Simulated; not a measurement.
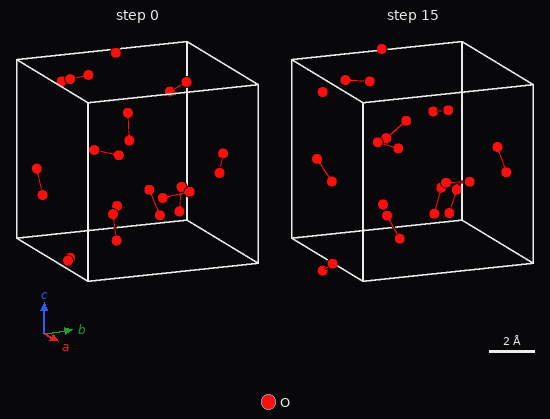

The structure of an amorphous cell of composition O before (left) and after (right) a relaxation, at one scale.

Style: ball-and-stick. Shown: the cell of the calculation, slightly off an axis.

The cell holds 12 O2. The run prepares the start of a later molecular dynamics calculation, from a guessed geometry.

All numbers below come from DFT PBE-D3(BJ), scalar-relativistic, plane waves, PAW.

Input
```yaml
crystal:
  lattice:
    - [8.262149, 0.0, 0.0]
    - [0.0, 8.262149, 0.0]
    - [0.0, 0.0, 8.262149]
  atoms:
    - { symbol: O, position: [0.0419524, 0.9502885, 0.2017405], spin: 1.0 }
    - { symbol: O, position: [0.0069237, 0.9518266, 0.0550703], spin: 1.0 }
    - { symbol: O, position: [0.8572403, 0.2409481, 0.6473666], spin: 1.0 }
    - { symbol: O, position: [0.859183, 0.0967917, 0.6916009], spin: 1.0 }
    - { symbol: O, position: [0.5645789, 0.9759321, 0.5124667], spin: 1.0 }
    - { symbol: O, position: [0.6762123, 0.9079389, 0.4372575], spin: 1.0 }
    - { symbol: O, position: [0.2069168, 0.5661235, 0.6951493], spin: 1.0 }
    - { symbol: O, position: [0.2395987, 0.5608563, 0.5480247], spin: 1.0 }
    - { symbol: O, position: [0.8425809, 0.6637493, 0.3965735], spin: 1.0 }
    - { symbol: O, position: [0.8013592, 0.5218692, 0.3663688], spin: 1.0 }
    - { symbol: O, position: [0.3814936, 0.6184729, 0.3011422], spin: 1.0 }
    - { symbol: O, position: [0.42095, 0.6646986, 0.1631281], spin: 1.0 }
    - { symbol: O, position: [0.6078111, 0.310996, 0.250529], spin: 1.0 }
    - { symbol: O, position: [0.6871505, 0.2989361, 0.1228523], spin: 1.0 }
    - { symbol: O, position: [0.1968615, 0.3384502, 0.9276798], spin: 1.0 }
    - { symbol: O, position: [0.1254388, 0.21194, 0.8872389], spin: 1.0 }
    - { symbol: O, position: [0.0516039, 0.5679813, 0.135944], spin: 1.0 }
    - { symbol: O, position: [0.0269368, 0.5702436, -0.0128106], spin: 1.0 }
    - { symbol: O, position: [0.6438674, 0.0315682, 0.0268189], spin: 1.0 }
    - { symbol: O, position: [0.5113128, 0.0998098, 0.0041497], spin: 1.0 }
    - { symbol: O, position: [0.2555254, 0.0109589, 0.4505368], spin: 1.0 }
    - { symbol: O, position: [0.3328589, 0.0127164, 0.3210843], spin: 1.0 }
    - { symbol: O, position: [0.6068578, 0.7426969, 0.9464073], spin: 1.0 }
    - { symbol: O, position: [0.4861885, 0.6963725, 0.8687253], spin: 1.0 }
magnetization:
  spin_polarized: true
basis:
  ecutwfc: 420.0
kpoints:
  mp_grid: { grid: [1, 1, 1] }
hamiltonian:
  xc: pbe
  dispersion: d3bj
scf:
  occupations: { method: fermi_dirac, width: 0.05 }
  lower_state_search: "off"
relax:
  f_tol: 0.3
  max_steps: 15
  adjacent_minimum: "off"
output:
  write_density: true
  write_potential: true
  elf: true
  volumetric_format: npy
```

Run as
```bash
dft run input.yaml --threads 2 --pin off --max-ram 5120MiB --backend cpu --events-out ev --progress --plain --runs-dir out
```

Q: What changed between the two?

A: The relaxation stopped without meeting its thresholds, so the last structure isn't shown to be converged. It used up its limit of 15 steps. O23 moves most: 1.54 Å roughly along [1 −2 −2]. The lattice vectors keep their values. Some distances before and after: O11–O12 1.246 → 1.225 Å. After 12 accepted moves (15 points after the start) the energy has fallen by 77.0 meV per atom. Largest force component: 2.2 eV/Å at the start, 0.42 eV/Å at the end. The line search rejected the trial steps at points 8, 13 of the run, counted from 0. 1 step only repeated the SCF at the same geometry. The forces were under the threshold at step 7 (counted from 0), but the run went on from there.

Limits of the set-up: the periodic images lie only 8.3 Å apart, so the values are limited by the cell's size.

The PBE-D3(BJ) relaxation behind this (24 atoms in its input) lasted 25 s of wall time on 2 threads of AMD EPYC 9R45 (Zen 5), with a peak memory of 0.73 GiB. The host was shared, so the time is rough. The program was a development build.
